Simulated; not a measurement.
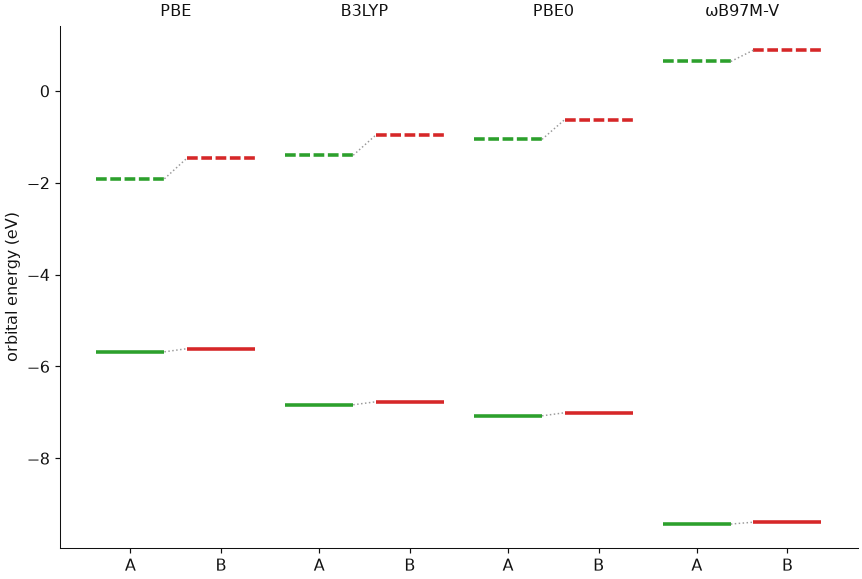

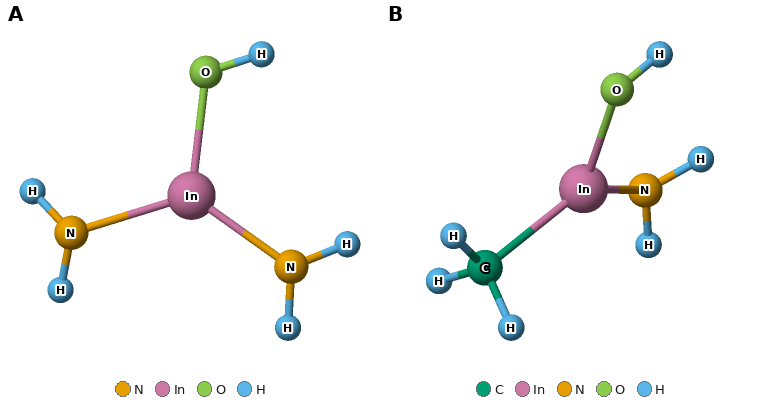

One change: A, InN₂H₅O (SMILES [NH2][In]([NH2])[OH]), becomes B, CH₆InNO (SMILES [CH3][In]([NH2])[OH]). NH₂ on In is replaced by CH₃. HOMO (solid) and LUMO (dashed) computed in def2-TZVPP at PBE0-D4/def2-TZVP geometries, both minima by their frequencies, gas phase. Empty levels above zero depend strongly on the basis.

**What does the change do to HOMO and LUMO?**

PBE: the HOMO rises by 0.07 eV, the LUMO rises by 0.45 eV, and the separation goes from 3.77 to 4.15 eV. B3LYP: the HOMO rises by 0.07 eV, the LUMO rises by 0.44 eV, and the separation goes from 5.43 to 5.81 eV. PBE0: the HOMO rises by 0.07 eV, the LUMO rises by 0.43 eV, and the separation goes from 6.02 to 6.38 eV. ωB97M-V: the HOMO rises by 0.04 eV, the LUMO rises by 0.25 eV, and the separation goes from 10.07 to 10.28 eV.

**Do the functionals agree on the effect?**

They agree on the direction for both levels; the HOMO shift lies between 0.04 and 0.07 eV and the LUMO shift between 0.25 and 0.45 eV, while the separations themselves differ by up to 6.3 eV between functionals.

Note: core potentials past krypton; spin-orbit coupling is left out, and with In it can shift these values.
